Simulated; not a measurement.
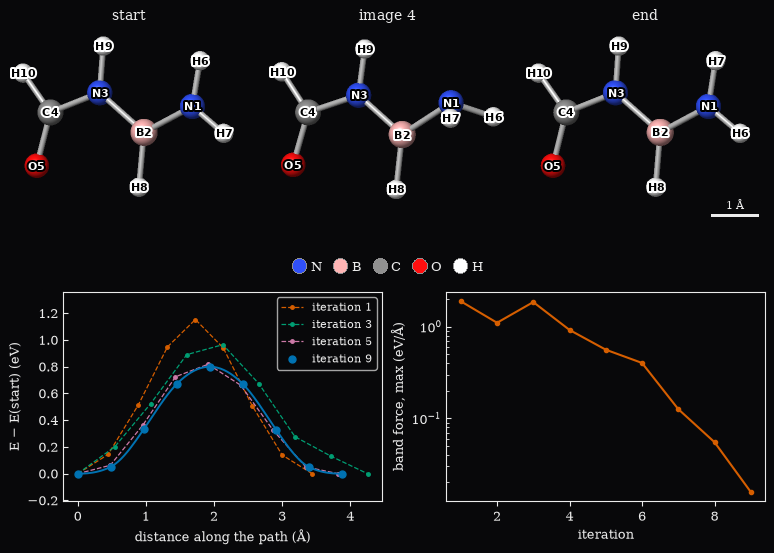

A search for the minimum-energy path of CH$_{5}$BN$_{2}$O by the nudged elastic band. Images are numbered from 0 (start) to 8 (end). The plot follows the band through its iterations. A ball-and-stick model, seen from a free direction.

These are results of RKS PBE0-D4/6-31G* in the program, not measurements.

The input:
```yaml
crystal:
  periodic: [false, false, false]
  atoms:
    - { symbol: "N", position_ang: [-0.117225, 1.075651, 1.541512] }
    - { symbol: B, position_ang: [-0.503944, 0.201023, 0.518347] }
    - { symbol: "N", position_ang: [0.451925, -0.209279, -0.487534] }
    - { symbol: C, position_ang: [0.197958, -1.062964, -1.536671] }
    - { symbol: O, position_ang: [-0.859, -1.598169, -1.773468] }
    - { symbol: H, position_ang: [0.805815, 1.466991, 1.655852] }
    - { symbol: H, position_ang: [-0.768117, 1.372833, 2.249955] }
    - { symbol: H, position_ang: [-1.620634, -0.210015, 0.468895] }
    - { symbol: H, position_ang: [1.403648, 0.134925, -0.46025] }
    - { symbol: H, position_ang: [1.092575, -1.222095, -2.173638] }
basis:
  gaussian: { orbitals: "6-31G*" }
hamiltonian:
  xc: pbe0
  dispersion: d4
neb:
  order_check: false
  images: 7
  f_tol: 0.05
  max_iterations: 10
  initial_path: idpp
  final_atoms:
    - { symbol: "N", position_ang: [-0.11720928, 1.0760742, 1.54150753] }
    - { symbol: B, position_ang: [-0.50378002, 0.20023179, 0.51927886] }
    - { symbol: "N", position_ang: [0.45174974, -0.20955846, -0.48722653] }
    - { symbol: C, position_ang: [0.19771281, -1.06245901, -1.53708265] }
    - { symbol: O, position_ang: [-0.85950681, -1.59666005, -1.77531272] }
    - { symbol: H, position_ang: [-0.76779227, 1.37248428, 2.25050877] }
    - { symbol: H, position_ang: [0.80521079, 1.46948341, 1.65377362] }
    - { symbol: H, position_ang: [-1.61979475, -0.21282358, 0.47091949] }
    - { symbol: H, position_ang: [1.40364717, 0.13422059, -0.45983912] }
    - { symbol: H, position_ang: [1.09276362, -1.22209217, -2.17352725] }
```

Launched with:
```bash
dft run input.yaml --threads 1 --pin off --max-ram 2048MiB --backend cpu --events-out ev --progress --plain --runs-dir out
```

Q: Judge this run.

A: The run is converged, with reservations. The band converged in 9 iterations. The largest component of the band force went from 1.9 to 0.016 eV/Å. The climbing image converged on the top of the path. Its curvatures weren't checked. The iteration limit was low. The first iteration put the highest image at 1.15 eV. The two ends have the same energy, and the highest point, image 4, lies 0.80 eV above the start.

The run took 2.3 min on 1 thread of Intel(R) Xeon(R) 6975P-C (Granite Rapids), with other jobs on the host, peak memory 0.2 GiB.
